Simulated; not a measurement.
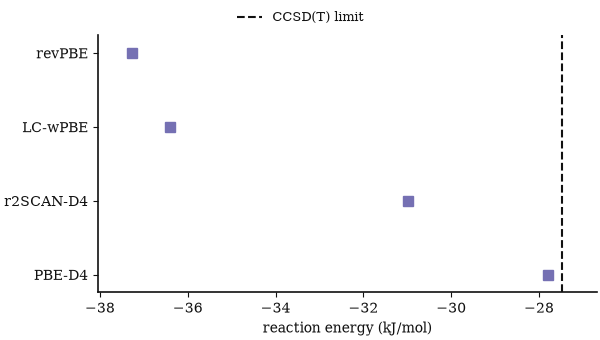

Electronic reaction energy of C₃H₉CdNS (C[S][Cd][N](C)C) + H₂O (O) → CH₄CdOS (C[S][Cd][OH]) + C₂H₇N (CNC) (SMILES in brackets) at several levels (functionals in def2-TZVPP unless a basis is named), isolated molecules at PBE0-D4 triple-zeta geometries, minima by their frequencies, no zero-point or thermal terms. The line is frozen-core CCSD(T) at the basis limit (MP2 extrapolated from triple and quadruple zeta, plus CCSD(T) less MP2 in a smaller set). No dispersion term is added to revPBE and LC-wPBE. Core potentials past Kr. The limit lies 4.3 kJ/mol from CCSD(T)/def2-TZVPP, so the line itself is uncertain by a part of that.

### What do zero-point energy and temperature add?

Zero-point change 7.4 kJ/mol; at 298.15 K and 1 bar the CCSD(T) limit plus thermal terms gives an enthalpy of reaction of −24.0 and a free energy of −27.0 kJ/mol (harmonic PBE0-D4 modes, ideal gas).

### Which level comes closest to the line (CCSD(T) limit), and which misses most?

Closest PBE-D4 (−27.8 kJ/mol), against −27.5 kJ/mol; farthest revPBE (−37.3 kJ/mol).

Known limits of this run: outer-core shells are correlated without core-valence functions, which makes the correlated values less sure; one conformer of each flexible molecule.
